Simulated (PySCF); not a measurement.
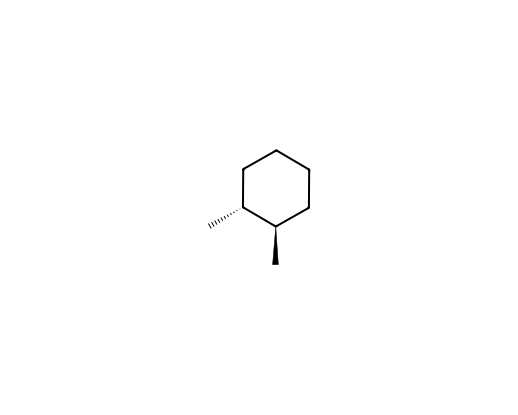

The picture comes from a calculation with PySCF.

A structural formula.

Q: Write the SMILES.

A: C[C@@H]1CCCC[C@H]1C

Q: What is the molecular formula?

A: C8H16.

Q: An optimisation with PBE0-D3(BJ)/def2-SVP gave a structure of which point group?

A: C2.

Run time: the PBE0-D3(BJ)/def2-SVP geometry optimisation behind this (24 atoms in its input) took 81 s on one thread (processor not recorded).
